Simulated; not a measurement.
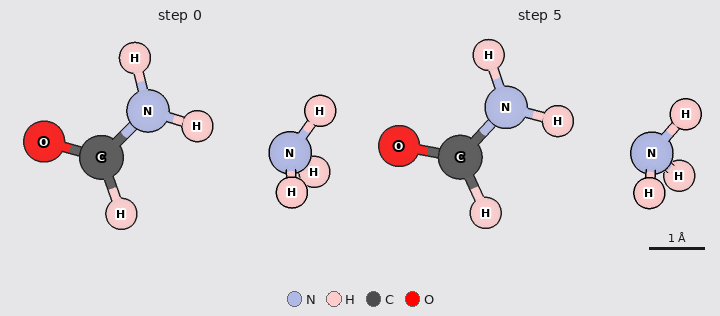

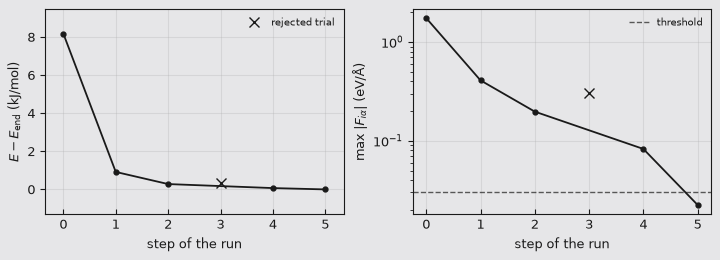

First and last geometry of a relaxation of CH$_{6}$N$_{2}$O (coarse preliminary run), with the history of the run. The picture is a ball-and-stick view, seen at a tilt.

Level of theory: RKS PBE-D4/def2-SVP.

The input:
```yaml
crystal:
  periodic: [false, false, false]
  atoms:
    - {symbol: N, position_ang: [-0.041900, 0.067800, -1.860000]}
    - {symbol: H, position_ang: [0.884900, -0.290700, -2.049200]}
    - {symbol: H, position_ang: [-0.694900, -0.454900, -2.430400]}
    - {symbol: H, position_ang: [-0.065900, 1.034700, -2.164300]}
    - {symbol: N, position_ang: [-0.436200, -0.324100, 0.949000]}
    - {symbol: C, position_ang: [0.373600, 0.209800, 1.870500]}
    - {symbol: O, position_ang: [0.349800, -0.033900, 3.052300]}
    - {symbol: H, position_ang: [-1.117300, -1.002000, 1.258100]}
    - {symbol: H, position_ang: [-0.344100, -0.134300, -0.049600]}
    - {symbol: H, position_ang: [1.092200, 0.927500, 1.423700]}
basis:
  gaussian: {orbitals: def2-SVP}
hamiltonian: {xc: pbe, dispersion: d4}
relax: {f_tol: 0.03, max_steps: 250}
```

Run as
```bash
dft run in.yaml --threads 4 --pin off --events-out ev --progress --plain --max-ram 9574MiB
```

**Read the history and describe the run.**

It converged. After 4 accepted moves (5 points after the start) the energy has fallen by 8.18 kJ/mol. Largest force component: 1.7 eV/Å at the start, 0.022 eV/Å at the end. The line search rejected the trial step at point 3 of the run, counted from 0. O7 moves most after the best rigid fit: 0.14 Å. Largest moves by element: O 0.14 Å, H 0.13 Å, N 0.09 Å, C 0.02 Å. Near-neighbour distances that change, for instance: C6–H10 1.110 → 1.133 Å, N5–H9 1.021 → 1.042 Å, N5–C6 1.338 → 1.357 Å, N1–H2 1.012 → 1.029 Å. The run took 3.1 s on 4 threads of Intel Xeon 6975P-C (shared host).
